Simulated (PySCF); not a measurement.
# C₃H₄O: NMR shielding calculation

- system: C₃H₄O (Methylketene), SMILES CC=C=O
- method: GIAO KT2/pcSseg-1 NMR shielding, non-relativistic, gas phase (PySCF 2.14.0)

The geometry comes from this level: GFN2-xTB, MD frame at 9900 fs, 100 K. Figures and captions count atoms from 1; the log counts them from 0 in places.

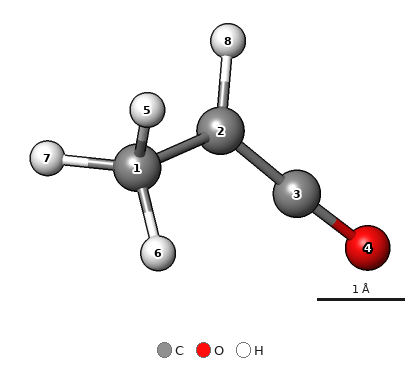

**Figure 1.** The input geometry (ball-and-stick view, seen at a tilt; atoms are numbered from 1 in the order of the input).

### Input
```
{"job": {"kind": "nmr", "xc": "KT2", "basis": "pcSseg-1", "pop": false}, "charge": 0, "multiplicity": 1}
C     -0.502050    -1.578917     2.827279
C      0.467656    -1.724835     1.676684
C      1.754089    -1.589151     1.710652
O      2.915489    -1.456219     1.703140
H     -1.267484    -0.851169     2.545384
H      0.022550    -1.203856     3.680252
H     -1.058304    -2.483828     3.039833
H      0.126717    -1.879142     0.651621
```

The first line tells a small driver script what to run in PySCF; the rest is the geometry in Å.

Machine: 1 CPU thread, shared host.

Command:
```bash
OMP_NUM_THREADS=1 python <driver script> task.json out
```

### Output
```
coarse grid: 6824 points
cycle   1  E = -194.8738022037  dE =  5.339e-01  |g| = 7.672e-01  |ddm| = 2.575e+00
cycle   2  E = -194.2385374741  dE =  6.353e-01  |g| = 1.908e+00  |ddm| = 1.972e+00
cycle   3  E = -194.9454176088  dE = -7.069e-01  |g| = 4.189e-01  |ddm| = 1.648e+00
cycle   4  E = -194.9881535164  dE = -4.274e-02  |g| = 1.325e-01  |ddm| = 4.163e-01
cycle   5  E = -194.9922001528  dE = -4.047e-03  |g| = 3.885e-02  |ddm| = 1.330e-01
cycle   6  E = -194.9925931560  dE = -3.930e-04  |g| = 9.783e-03  |ddm| = 4.675e-02
cycle   7  E = -194.9926197675  dE = -2.661e-05  |g| = 2.017e-03  |ddm| = 9.877e-03
cycle   8  E = -194.9926206729  dE = -9.054e-07  |g| = 6.276e-04  |ddm| = 2.151e-03
final grid: 66320 points
cycle   9  E = -195.0335560068  dE = -1.196e-04  |g| = 1.041e-02  |ddm| = 3.328e-02
cycle  10  E = -195.0335379627  dE =  1.804e-05  |g| = 1.310e-02  |ddm| = 1.807e-02
cycle  11  E = -195.0335750708  dE = -3.711e-05  |g| = 6.220e-03  |ddm| = 1.208e-02
cycle  12  E = -195.0335828129  dE = -7.742e-06  |g| = 7.614e-04  |ddm| = 4.721e-03
cycle  13  E = -195.0335829528  dE = -1.399e-07  |g| = 1.343e-04  |ddm| = 6.985e-04
cycle  14  E = -195.0335829565  dE = -3.707e-09  |g| = 6.250e-05  |ddm| = 1.936e-04
cycle  15  E = -195.0335829576  dE = -1.116e-09  |g| = 2.047e-05  |ddm| = 7.424e-05
cycle  16  E = -195.0335829577  dE = -9.049e-11  |g| = 4.734e-06  |ddm| = 1.642e-05
```

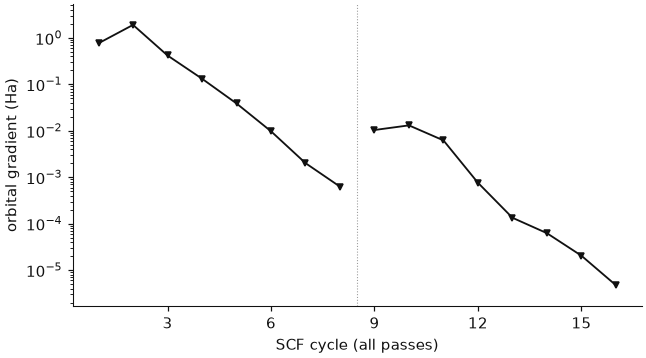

**Figure 2.** Convergence of the self-consistent field: orbital gradient against the SCF cycle. The dotted line marks the change from a coarse to the final integration grid. The first 8 cycles use a coarse grid, the final grid takes over at cycle 9, and the field converges after 16 cycles in all.

```
converged SCF energy = -195.0335829577

GIAO shielding tensors (ppm)
atom      isotropic    diamagn.    paramagn.     s11        s22        s33       span
  0 C      179.371     244.074     -64.703    169.544    181.364    187.206     17.662
  1 C      177.080     262.513     -85.434    149.858    170.996    210.384     60.526
  2 C       -5.299     261.855    -267.154    -83.840    -44.909    112.854    196.694
  3 O      -21.230     403.665    -424.895   -183.976    -39.115    159.402    343.378
  4 H       29.860      30.626      -0.766     24.387     27.939     37.254     12.867
  5 H       30.295      27.122       3.173     25.925     28.783     36.179     10.254
  6 H       29.968      24.960       5.008     24.698     27.723     37.483     12.785
  7 H       28.975      34.958      -5.984     24.016     28.622     34.286     10.270
```

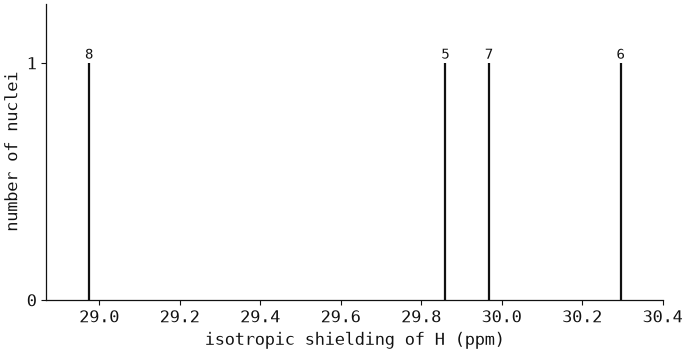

**Figure 3.** Isotropic shieldings of the hydrogen nuclei in this fixed geometry, labelled by atom number; shielding grows to the right, so chemical shift grows to the left. The least shielded is H8 (29.0 ppm), the most shielded H6 (30.3 ppm).

### Key numbers

| quantity | value |
| --- | --- |
| outcome | converged |
| total energy | −195.033583 hartree |
| HOMO | −5.48 eV |
| LUMO | −1.92 eV |
| dipole moment | 1.94 D |
| isotropic shielding, C | −5.3 to 179.4 ppm |
| isotropic shielding, O | −21.2 ppm |
| isotropic shielding, H | 29.0 to 30.3 ppm |
| wall time | 8.3 s |
| peak memory | 0.37 GiB |

Hardware: one thread of Arm Neoverse N1. The machine was shared with other jobs.
